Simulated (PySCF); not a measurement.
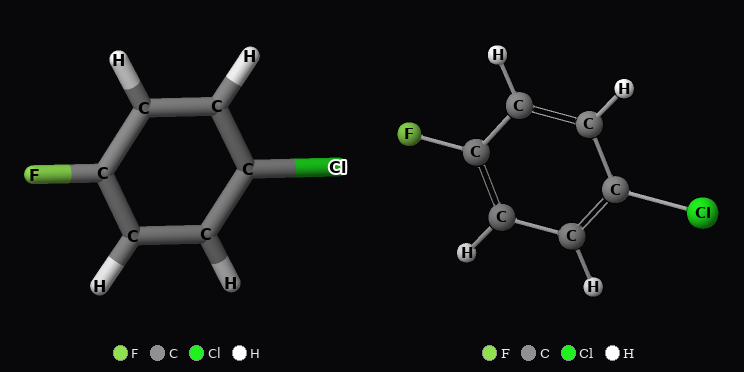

Simulated data, not a measurement (program: PySCF).

Two views of one molecule.

Q: What is the molecular formula?

A: C6H4ClF, 12 atoms: 6 carbon, 4 hydrogen, 1 chlorine and 1 fluorine.

Q: How many bonds of each kind are drawn?

A: 6 C–C, 4 C–H, 1 C–F, 1 C–Cl.

Q: Which point group does it belong to?

A: C2v.

Q: How many atoms are distinct by symmetry?

A: 8: 1 F, 1 C, 2 C, 2 C, 1 C, 1 Cl, 2 H, 2 H.

Q: Name some functional groups or characteristic bonds that it holds.

A: Among them: C–F bond, C–Cl bond.

Timing: the PBE0-D3(BJ)/def2-SVP geometry optimisation behind this (12 atoms in its input) took 33 s of wall time on one thread (processor not recorded).
